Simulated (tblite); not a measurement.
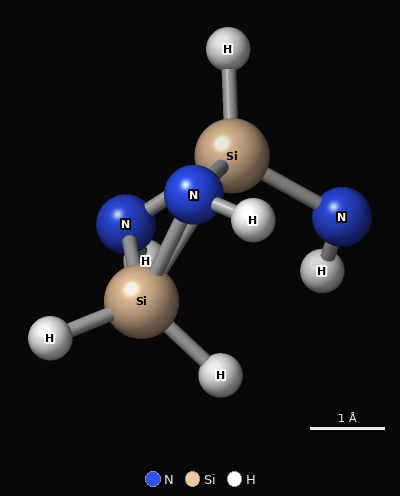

Figure 1. The input geometry (ball-and-stick view, seen at a tilt).

Geometry relaxation, with input and output: Si2N3H6 (part 1 of 3)

The run: geometry relaxation of Si2N3H6, multiplicity 2. Method and program: GFN2-xTB geometry optimisation, gas phase (tblite 0.8.0).

It belongs to a series of runs on one base structure; here: H removed from N.

### Input file
```
{"job": {"kind": "relax", "xc": "GFN2-xTB", "basis": "xTB"}, "charge": 0, "multiplicity": 2}
N     -1.886800     0.008500    -0.735100
Si    -0.876100     0.432300     0.666900
N      0.287000    -0.922800     0.982700
Si     1.314300    -0.176200    -0.278100
N      0.563100     1.386100     0.191400
H     -1.725100    -1.003000    -0.959000
H     -1.578500     0.931700     1.842600
H     -0.130700    -1.813700     0.653100
H      0.867600    -0.511000    -1.642300
H      2.749900    -0.269900    -0.047300
H      0.420900     1.940600    -0.700900
```

The first line tells a small driver script what to run in tblite; the rest is the geometry in Å.

Hardware: 1 CPU thread, shared host.

Launch command:
```bash
OMP_NUM_THREADS=1 python <driver script> task.json out
```

### What the program printed
```
step      E/eV     max force
  0    -414.61837    2.499
  1    -414.89582    1.438
  2    -415.03942    1.210
  3    -415.09762    0.684
  4    -415.17338    0.763
  5    -415.21538    0.781
  6    -415.32281    0.914
  7    -415.38707    0.678
  8    -415.42789    0.677
  9    -415.46832    0.730
 10    -415.51622    0.801
 11    -415.54142    0.863
 12    -415.57726    0.458
 13    -415.58762    0.286
 14    -415.59615    0.266
 15    -415.60153    0.328
 16    -415.61416    0.340
 17    -415.62223    0.274
 18    -415.63168    0.230
 19    -415.63997    0.266
 20    -415.64897    0.286
 21    -415.65789    0.258
 22    -415.66732    0.234
 23    -415.66803    0.818
 24    -415.67290    0.589
 25    -415.68090    0.175
 26    -415.68319    0.166
 27    -415.68705    0.183
 28    -415.68980    0.180
 29    -415.69456    0.145
 30    -415.69721    0.128
 31    -415.69896    0.124
 32    -415.70083    0.147
 33    -415.70366    0.207
 34    -415.70629    0.193
 35    -415.70789    0.117
 36    -415.70866    0.069
 37    -415.70932    0.075
 38    -415.71030    0.106
 39    -415.71125    0.106
 40    -415.71183    0.072
 41    -415.71216    0.045
 42    -415.71254    0.064
 43    -415.71306    0.086
 44    -415.71364    0.082
 45    -415.71407    0.054
 46    -415.71426    0.026
 47    -415.71434    0.024
 48    -415.71440    0.026
 49    -415.71446    0.026
 50    -415.71454    0.036
 51    -415.71462    0.025
 52    -415.71469    0.026
 53    -415.71475    0.025
 54    -415.71481    0.024
 55    -415.71488    0.032
 56    -415.71496    0.025
 57    -415.71501    0.019
 58    -415.71504    0.013
 59    -415.71508    0.018
 60    -415.71514    0.025
 61    -415.71523    0.034
 62    -415.71532    0.030
 63    -415.71538    0.016
 64    -415.71541    0.008
```

### Trajectory as extended XYZ (Å, eV, eV/Å), 65 frames, from step=0 to step=64
```
11
Properties=species:S:1:pos:R:3:forces:R:3 step=0 energy=-414.61837
N    -1.8868    0.0085   -0.7351    1.4940  -0.6860   1.8820
Si   -0.8761    0.4323    0.6669   -1.6430  -0.1440  -0.9380
N     0.2870   -0.9228    0.9827   -0.6440  -0.2540  -1.8120
Si    1.3143   -0.1762   -0.2781    0.3440   0.0690   0.6860
N     0.5631    1.3861    0.1914   -0.3830  -0.2680  -2.3530
H    -1.7251   -1.0030   -0.9590   -0.4210   1.2080  -0.0720
H    -1.5785    0.9317    1.8426    0.3230  -0.0890  -0.2360
H    -0.1307   -1.8137    0.6531    0.6510   0.5770   0.8660
H     0.8676   -0.5110   -1.6423    0.3370  -0.0920   0.1410
H     2.7499   -0.2699   -0.0473   -0.2590   0.0350   0.0590
H     0.4209    1.9406   -0.7009    0.2010  -0.3560   1.7760
11
Properties=species:S:1:pos:R:3:forces:R:3 step=1 energy=-414.89582
N    -1.8655   -0.0013   -0.7082    0.7170  -0.1750   1.2340
Si   -0.8995    0.4302    0.6535   -0.7290   0.0160  -0.4580
N     0.2778   -0.9264    0.9568   -0.2950   0.6820  -1.1760
Si    1.3192   -0.1752   -0.2683    0.1150   0.0530   0.2600
N     0.5577    1.3823    0.1578   -0.3990  -1.1690  -0.6220
H    -1.7312   -0.9857   -0.9600   -0.2860   0.5230  -0.2020
H    -1.5739    0.9305    1.8392    0.2940  -0.0460  -0.1590
H    -0.1214   -1.8055    0.6654    0.2500  -0.2870   0.4810
H     0.8724   -0.5124   -1.6403    0.4010  -0.0910   0.2060
H     2.7462   -0.2694   -0.0465   -0.0770   0.0300   0.1190
H     0.4237    1.9355   -0.6755    0.0080   0.4650   0.3170
11
Properties=species:S:1:pos:R:3:forces:R:3 step=2 energy=-415.03942
N    -1.8396   -0.0093   -0.6675   -0.7480  -0.1400  -0.4200
Si   -0.9265    0.4298    0.6371    0.5640   0.4440   0.9740
N     0.2670   -0.9109    0.9179   -0.3590   0.3810  -0.4600
Si    1.3239   -0.1735   -0.2582    0.2110  -0.0960  -0.3940
N     0.5457    1.3519    0.1297   -0.4310  -0.8490   0.1480
H    -1.7405   -0.9662   -0.9654   -0.1980  -0.0430  -0.3420
H    -1.5649    0.9288    1.8340    0.2390   0.0260  -0.0190
H    -0.1117   -1.8095    0.6820    0.1910  -0.3960   0.3800
H     0.8842   -0.5151   -1.6344    0.4440  -0.1150   0.1780
H     2.7429   -0.2684   -0.0432    0.1060   0.0270   0.1860
H     0.4250    1.9451   -0.6580   -0.0190   0.7600  -0.2310
11
Properties=species:S:1:pos:R:3:forces:R:3 step=3 energy=-415.09762
N    -1.8432   -0.0142   -0.6630   -0.6360   0.2370  -0.0860
Si   -0.9261    0.4360    0.6468    0.3380   0.1330   0.3490
N     0.2585   -0.9033    0.9008   -0.2830   0.1260  -0.2430
Si    1.3285   -0.1745   -0.2608    0.1720  -0.1700  -0.4550
N     0.5366    1.3339    0.1221   -0.3620  -0.1990  -0.1390
H    -1.7459   -0.9611   -0.9715   -0.1470  -0.2860  -0.3820
H    -1.5592    0.9288    1.8324    0.1120   0.1260   0.2220
H    -0.1059   -1.8147    0.6922    0.1720  -0.3400   0.3720
H     0.8934   -0.5175   -1.6306    0.4220  -0.1460   0.0620
H     2.7433   -0.2678   -0.0398    0.1810   0.0260   0.2100
H     0.4254    1.9571   -0.6547    0.0320   0.4940   0.0900
11
Properties=species:S:1:pos:R:3:forces:R:3 step=4 energy=-415.17338
N    -1.8582   -0.0144   -0.6469   -0.5480   0.0120  -0.0340
Si   -0.9250    0.4459    0.6614   -0.1360  -0.2670  -0.3890
N     0.2366   -0.8887    0.8624    0.0370  -0.5200   0.0530
Si    1.3408   -0.1807   -0.2747   -0.0270  -0.1120  -0.2070
N     0.5117    1.3019    0.0975    0.0520   0.6370  -0.4170
H    -1.7593   -0.9582   -0.9918   -0.1330   0.1000  -0.1660
H    -1.5470    0.9324    1.8365   -0.0460   0.2540   0.5310
H    -0.0906   -1.8308    0.7208    0.1560  -0.0780   0.3720
H     0.9202   -0.5256   -1.6230    0.3270  -0.2480  -0.3360
H     2.7485   -0.2660   -0.0284    0.2630   0.0300   0.2460
H     0.4276    1.9868   -0.6398    0.0550   0.1920   0.3480
11
Properties=species:S:1:pos:R:3:forces:R:3 step=5 energy=-415.21538
N    -1.8750   -0.0165   -0.6408   -0.4410   0.0830   0.1230
Si   -0.9262    0.4475    0.6643   -0.4070  -0.3530  -0.5650
N     0.2267   -0.8885    0.8433    0.2370  -0.5210   0.1170
Si    1.3461   -0.1850   -0.2842   -0.0820  -0.0090   0.0240
N     0.5004    1.2929    0.0805    0.2140   0.6430  -0.3660
H    -1.7684   -0.9532   -1.0041   -0.1170   0.1220  -0.1220
H    -1.5411    0.9380    1.8464   -0.0030   0.2140   0.4410
H    -0.0805   -1.8406    0.7410    0.1040  -0.0850   0.3300
H     0.9390   -0.5337   -1.6246    0.2750  -0.2910  -0.5190
H     2.7552   -0.2646   -0.0188    0.1730   0.0390   0.2330
H     0.4293    2.0064   -0.6290    0.0470   0.1570   0.3030
11
Properties=species:S:1:pos:R:3:forces:R:3 step=6 energy=-415.32281
N    -1.9349   -0.0210   -0.6191   -0.2740   0.0060   0.2310
Si   -0.9417    0.4458    0.6631   -0.6040  -0.3610  -0.5830
N     0.2057   -0.8956    0.7879    0.3870  -0.6440   0.2540
Si    1.3597   -0.1954   -0.3074   -0.1100   0.2090   0.3570
N     0.4734    1.2732    0.0262    0.2790   0.5780  -0.2300
H    -1.7986   -0.9347   -1.0434   -0.1060   0.3410   0.0480
H    -1.5211    0.9578    1.8816    0.1970   0.0130  -0.0130
H    -0.0491   -1.8743    0.8083    0.1160   0.2660   0.2010
H     1.0012   -0.5653   -1.6438    0.2160  -0.3280  -0.7240
H     2.7763   -0.2593    0.0151   -0.1690   0.0670   0.1550
H     0.4345    2.0716   -0.5945    0.0690  -0.1470   0.3050
11
Properties=species:S:1:pos:R:3:forces:R:3 step=7 energy=-415.38707
N    -1.9860   -0.0252   -0.6041   -0.1470   0.0100   0.3020
Si   -0.9595    0.4392    0.6553   -0.3460  -0.3300  -0.4810
N     0.1976   -0.9125    0.7555    0.3260  -0.1920   0.2340
Si    1.3671   -0.1990   -0.3191   -0.1980   0.2310   0.2760
N     0.4586    1.2687   -0.0125    0.0960   0.2110   0.0100
H    -1.8218   -0.9154   -1.0701   -0.1090   0.3790   0.0980
H    -1.5031    0.9719    1.9059    0.3140  -0.1460  -0.3610
H    -0.0250   -1.8931    0.8588    0.1050   0.2970   0.0800
H     1.0497   -0.5938   -1.6704    0.2540  -0.2360  -0.4800
H     2.7883   -0.2543    0.0421   -0.3800   0.0840   0.0840
H     0.4392    2.1160   -0.5673    0.0840  -0.3070   0.2380
11
Properties=species:S:1:pos:R:3:forces:R:3 step=8 energy=-415.42789
N    -2.0204   -0.0281   -0.5915   -0.2080   0.0370   0.2230
Si   -0.9732    0.4297    0.6432    0.0000  -0.1960  -0.1900
N     0.1981   -0.9244    0.7409    0.1920   0.2040   0.2010
Si    1.3674   -0.1975   -0.3231   -0.1730   0.1470   0.0100
N     0.4505    1.2689   -0.0337   -0.0630  -0.1700   0.2340
H    -1.8376   -0.8969   -1.0842   -0.1080   0.2730   0.0340
H    -1.4867    0.9776    1.9137    0.3480  -0.2310  -0.5330
H    -0.0087   -1.8993    0.8900    0.0980   0.1910   0.0240
H     1.0838   -0.6146   -1.6934    0.2840  -0.1170  -0.1530
H     2.7888   -0.2497    0.0597   -0.4550   0.0950   0.0490
H     0.4435    2.1371   -0.5477    0.0850  -0.2320   0.1020
11
Properties=species:S:1:pos:R:3:forces:R:3 step=9 energy=-415.46832
N    -2.0621   -0.0307   -0.5724   -0.3230  -0.0280   0.0360
Si   -0.9872    0.4164    0.6277    0.3280  -0.0290   0.1600
N     0.2000   -0.9316    0.7263    0.0040   0.2410   0.2260
Si    1.3655   -0.1942   -0.3294   -0.0770   0.0110  -0.2630
N     0.4387    1.2634   -0.0539   -0.1550  -0.2250   0.2730
H    -1.8576   -0.8718   -1.1003   -0.1250   0.2060  -0.0230
H    -1.4620    0.9795    1.9123    0.3230  -0.2730  -0.5950
H     0.0118   -1.9036    0.9259    0.1310   0.2830  -0.0600
H     1.1275   -0.6391   -1.7190    0.2730   0.0080   0.1520
H     2.7809   -0.2429    0.0802   -0.4550   0.1050   0.0250
H     0.4500    2.1572   -0.5233    0.0750  -0.2980   0.0680
11
Properties=species:S:1:pos:R:3:forces:R:3 step=10 energy=-415.51622
N    -2.1132   -0.0328   -0.5520   -0.2930   0.0080   0.0320
Si   -0.9963    0.3972    0.6087    0.5050   0.0830   0.3460
N     0.2084   -0.9386    0.7263   -0.0760   0.7970   0.0030
Si    1.3582   -0.1880   -0.3388   -0.0230  -0.1750  -0.4460
N     0.4276    1.2613   -0.0643   -0.1860  -0.6740   0.3880
H    -1.8801   -0.8391   -1.1138   -0.1450   0.0420  -0.1750
H    -1.4280    0.9731    1.8929    0.2210  -0.2360  -0.4620
H     0.0348   -1.8953    0.9575    0.0710  -0.1510  -0.0180
H     1.1774   -0.6650   -1.7472    0.2030   0.1410   0.4450
H     2.7576   -0.2327    0.1011   -0.3200   0.1100   0.0290
H     0.4591    2.1626   -0.4962    0.0440   0.0540  -0.1420
11
Properties=species:S:1:pos:R:3:forces:R:3 step=11 energy=-415.54142
N    -2.1913   -0.0372   -0.5124   -0.0300  -0.3400  -0.2260
Si   -1.0093    0.3756    0.5894    0.3910   0.1300   0.3320
N     0.2086   -0.9334    0.7020   -0.3080  -0.3790   0.3340
Si    1.3550   -0.1861   -0.3612    0.1780  -0.3380  -0.5990
N     0.4009    1.2366   -0.0934   -0.0470   0.3690  -0.0750
H    -1.9199   -0.7911   -1.1458   -0.3020   0.3180   0.0370
H    -1.3757    0.9666    1.8705    0.0710  -0.1490  -0.2140
H     0.0748   -1.8979    1.0182    0.1910   0.7590  -0.3630
H     1.2603   -0.7035   -1.7788    0.0800   0.2590   0.6360
H     2.7293   -0.2170    0.1369   -0.1770   0.1150   0.0210
H     0.4728    2.1900   -0.4513   -0.0470  -0.7430   0.1160
11
Properties=species:S:1:pos:R:3:forces:R:3 step=12 energy=-415.57726
N    -2.1777   -0.0374   -0.5160   -0.1200  -0.0190   0.0540
Si   -0.9986    0.3743    0.5907    0.2480   0.0360   0.0780
N     0.2149   -0.9247    0.7245   -0.0750   0.1780  -0.0060
Si    1.3500   -0.1868   -0.3635   -0.0080  -0.2730  -0.3680
N     0.4078    1.2395   -0.0725    0.0350  -0.2350   0.0390
H    -1.9165   -0.7905   -1.1353   -0.1930  -0.0190  -0.2590
H    -1.3757    0.9548    1.8487   -0.0450   0.0320   0.1720
H     0.0686   -1.8809    0.9948    0.0810   0.0260  -0.0910
H     1.2470   -0.6915   -1.7653    0.0530   0.1670   0.4170
H     2.7134   -0.2151    0.1280    0.0500   0.1030   0.0950
H     0.4722    2.1610   -0.4601   -0.0260   0.0050  -0.1300
11
Properties=species:S:1:pos:R:3:forces:R:3 step=13 energy=-415.58762
N    -2.1797   -0.0385   -0.5133   -0.0400  -0.0320   0.0810
Si   -0.9951    0.3748    0.5921    0.0710   0.0120   0.0030
N     0.2130   -0.9218    0.7241    0.0430   0.1010  -0.0430
Si    1.3504   -0.1915   -0.3704   -0.0290  -0.1560  -0.0830
N     0.4076    1.2352   -0.0730    0.1100  -0.0990  -0.0510
H    -1.9212   -0.7887   -1.1397   -0.1970   0.0330  -0.2050
H    -1.3746    0.9541    1.8490   -0.0500   0.0410   0.1840
H     0.0712   -1.8783    0.9934    0.0560   0.0010  -0.0720
H     1.2495   -0.6888   -1.7575    0.0350   0.0820   0.1980
H     2.7122   -0.2128    0.1300    0.0330   0.0960   0.0830
H     0.4720    2.1591   -0.4606   -0.0310  -0.0790  -0.0940
11
Properties=species:S:1:pos:R:3:forces:R:3 step=14 energy=-415.59615
N    -2.1901   -0.0417   -0.5047    0.0650  -0.0810   0.0670
Si   -0.9930    0.3736    0.5915   -0.1020   0.0280  -0.0330
N     0.2121   -0.9182    0.7193    0.1010  -0.1210  -0.0070
Si    1.3505   -0.1990   -0.3798    0.0480   0.0180   0.2460
N     0.4072    1.2277   -0.0797    0.1210   0.0280  -0.1110
H    -1.9352   -0.7799   -1.1517   -0.2100   0.1280  -0.1010
H    -1.3690    0.9540    1.8515   -0.0400   0.0260   0.1420
H     0.0796   -1.8752    0.9974    0.0370   0.0620  -0.0820
H     1.2621   -0.6892   -1.7500    0.0050  -0.0290  -0.0960
H     2.7090   -0.2068    0.1377    0.0000   0.0830   0.0570
H     0.4723    2.1574   -0.4575   -0.0250  -0.1420  -0.0820
11
Properties=species:S:1:pos:R:3:forces:R:3 step=15 energy=-415.60153
N    -2.2009   -0.0453   -0.4964    0.1070  -0.1030   0.0430
Si   -0.9940    0.3720    0.5896   -0.1240   0.0330  -0.0100
N     0.2126   -0.9182    0.7147    0.0810  -0.1520   0.0140
Si    1.3514   -0.2029   -0.3832    0.0990   0.0660   0.3060
N     0.4065    1.2221   -0.0872    0.0700   0.1050  -0.1140
H    -1.9492   -0.7697   -1.1624   -0.2110   0.1710  -0.0420
H    -1.3629    0.9541    1.8541   -0.0270   0.0020   0.0840
H     0.0879   -1.8729    1.0028    0.0210   0.0400  -0.0780
H     1.2752   -0.6927   -1.7495   -0.0070  -0.0590  -0.1700
H     2.7058   -0.2011    0.1457    0.0090   0.0760   0.0500
H     0.4731    2.1570   -0.4541   -0.0160  -0.1800  -0.0830
11
Properties=species:S:1:pos:R:3:forces:R:3 step=16 energy=-415.61416
N    -2.2287   -0.0570   -0.4723    0.1570  -0.1300  -0.0340
Si   -0.9986    0.3684    0.5843   -0.0730   0.0310   0.0530
N     0.2149   -0.9198    0.7023   -0.0200  -0.2000   0.0940
Si    1.3569   -0.2123   -0.3872    0.1730   0.1480   0.2530
N     0.4045    1.2081   -0.1098   -0.1020   0.1610  -0.0450
H    -1.9931   -0.7372   -1.1931   -0.1890   0.2490   0.1030
H    -1.3464    0.9542    1.8626    0.0050  -0.0620  -0.0750
H     0.1110   -1.8675    1.0167   -0.0210  -0.0100  -0.0700
H     1.3121   -0.7038   -1.7518   -0.0200  -0.0800  -0.2010
H     2.6976   -0.1833    0.1693    0.0760   0.0570   0.0510
H     0.4751    2.1530   -0.4471    0.0160  -0.1620  -0.1300
11
Properties=species:S:1:pos:R:3:forces:R:3 step=17 energy=-415.62223
N    -2.2397   -0.0656   -0.4585    0.0980  -0.0710  -0.0220
Si   -1.0010    0.3674    0.5824    0.0160  -0.0010   0.0870
N     0.2165   -0.9220    0.6974   -0.0530  -0.1010   0.0910
Si    1.3628   -0.2163   -0.3850    0.1330   0.1510   0.1290
N     0.4030    1.2007   -0.1221   -0.1780   0.0990   0.0210
H    -2.0223   -0.7156   -1.2100   -0.1360   0.2120   0.1070
H    -1.3386    0.9534    1.8678    0.0170  -0.0890  -0.1490
H     0.1231   -1.8650    1.0207   -0.0530  -0.1200  -0.0330
H     1.3307   -0.7096   -1.7537   -0.0140  -0.0610  -0.1240
H     2.6949   -0.1715    0.1833    0.1370   0.0470   0.0650
H     0.4760    2.1468   -0.4483    0.0330  -0.0680  -0.1740
11
Properties=species:S:1:pos:R:3:forces:R:3 step=18 energy=-415.63168
N    -2.2515   -0.0766   -0.4410    0.0130   0.0100   0.0220
Si   -1.0030    0.3655    0.5811    0.0930  -0.0670   0.0750
N     0.2180   -0.9254    0.6936   -0.0320  -0.0010   0.0560
Si    1.3716   -0.2185   -0.3805    0.0240   0.1140  -0.0350
N     0.3978    1.1928   -0.1362   -0.1770  -0.0220   0.0720
H    -2.0608   -0.6853   -1.2294   -0.0650   0.1490   0.0800
H    -1.3289    0.9502    1.8708    0.0110  -0.0890  -0.1670
H     0.1367   -1.8648    1.0248   -0.0840  -0.1960  -0.0030
H     1.3532   -0.7173   -1.7574   -0.0030  -0.0070   0.0440
H     2.6943   -0.1558    0.2021    0.1840   0.0400   0.0740
H     0.4780    2.1378   -0.4537    0.0350   0.0680  -0.2170
11
Properties=species:S:1:pos:R:3:forces:R:3 step=19 energy=-415.63997
N    -2.2608   -0.0868   -0.4233   -0.0730   0.0490   0.0350
Si   -1.0031    0.3622    0.5810    0.1250  -0.1330   0.0380
N     0.2196   -0.9292    0.6916    0.0340   0.0560   0.0080
Si    1.3803   -0.2186   -0.3761   -0.0490   0.0670  -0.0990
N     0.3908    1.1853   -0.1485   -0.1000  -0.0730   0.0700
H    -2.0995   -0.6534   -1.2466   -0.0070   0.1150   0.0710
H    -1.3203    0.9454    1.8709   -0.0050  -0.0670  -0.1290
H     0.1476   -1.8673    1.0266   -0.1050  -0.2210   0.0100
H     1.3732   -0.7238   -1.7586    0.0090   0.0340   0.1690
H     2.6973   -0.1395    0.2211    0.1560   0.0310   0.0520
H     0.4803    2.1285   -0.4641    0.0150   0.1410  -0.2250
11
Properties=species:S:1:pos:R:3:forces:R:3 step=20 energy=-415.64897
N    -2.2693   -0.0981   -0.4032   -0.1450   0.0700   0.0480
Si   -1.0003    0.3559    0.5818    0.0960  -0.1850  -0.0280
N     0.2232   -0.9338    0.6918    0.1170   0.0670  -0.0330
Si    1.3898   -0.2171   -0.3705   -0.0620   0.0210  -0.0850
N     0.3825    1.1776   -0.1607    0.0290  -0.1000   0.0420
H    -2.1444   -0.6142   -1.2633    0.0490   0.0910   0.0680
H    -1.3126    0.9379    1.8686   -0.0250  -0.0300  -0.0530
H     0.1564   -1.8733    1.0251   -0.1150  -0.2010   0.0070
H     1.3932   -0.7289   -1.7553    0.0240   0.0590   0.2460
H     2.7041   -0.1199    0.2429    0.0590   0.0190  -0.0010
H     0.4827    2.1165   -0.4831   -0.0270   0.1900  -0.2120
```

The GFN2-xTB geometry optimisation behind this (11 atoms in its input) took 0.32 s of wall time on one thread of Arm Neoverse V2, with a peak memory of 0.18 GiB. The machine was shared with other jobs.
